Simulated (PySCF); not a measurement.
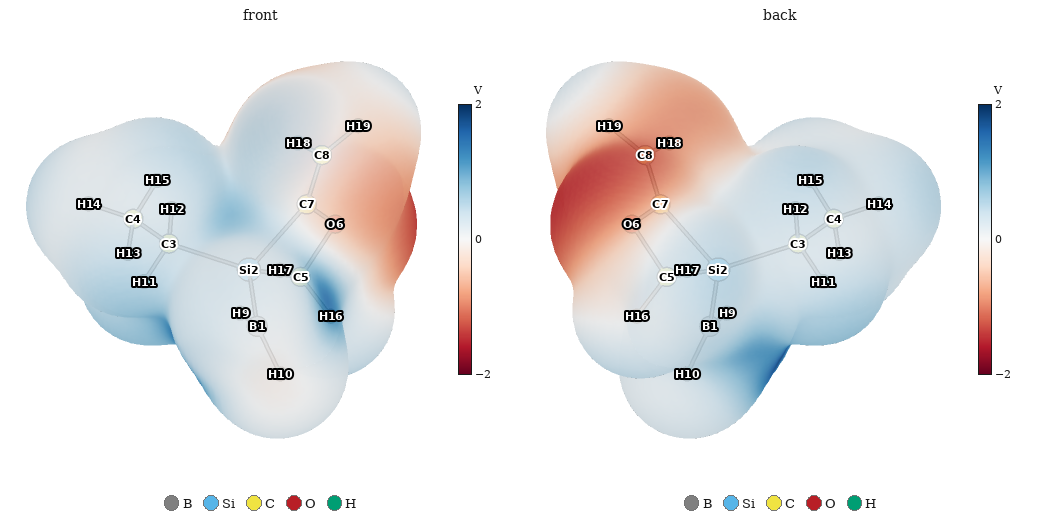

Figure. C₅H₁₁BOSi. The molecular electrostatic potential painted on the density surface at 0.001 e/bohr³, seen from the front and from behind; the colour scale runs from red (negative) to blue (positive).

Geometry: GFN2-xTB.

Computed with PySCF 2.14.0, PBE0/pcSseg-1, SCF density, gas phase, non-relativistic.

```xyz
19

B    -0.1774    2.3025    0.5154
Si   -0.1167    0.5536   -0.3394
C     1.5648   -0.3712   -0.4191
C     2.2191   -0.4855    0.9537
C    -1.1598    0.2057   -1.9474
O    -2.0943   -0.6245   -1.2392
C    -1.5772   -0.6401    0.0328
C    -2.0878   -1.3205    1.0494
H     0.1098    2.4191    1.6423
H    -0.5248    3.2671   -0.0447
H     2.2427    0.1555   -1.0936
H     1.4246   -1.3717   -0.8313
H     2.4191    0.4989    1.3708
H     3.1631   -1.0241    0.8881
H     1.5690   -1.0203    1.6415
H    -1.6921    1.0490   -2.3928
H    -0.6999   -0.3704   -2.7532
H    -1.6326   -1.2700    2.0211
H    -2.9593   -1.9439    0.9382
```

> Where is the surface potential most negative and most positive?

The most negative region (about −1.4 V, or −32 kcal/mol for a unit charge) lies over O6, the most positive (about +1.6 V, or +37 kcal/mol for a unit charge) over B1. O6 is a likely acceptor of a hydrogen bond.

> How polar is the molecule by this calculation?

Its dipole moment is 2.84 D.

Time and hardware: the PBE0/pcSseg-1 NMR shielding run behind this (19 atoms in its input) took 81 s of wall time on one thread of Arm Neoverse N1, with a peak memory of 0.91 GiB. The host was shared with other jobs, which can slow a run.
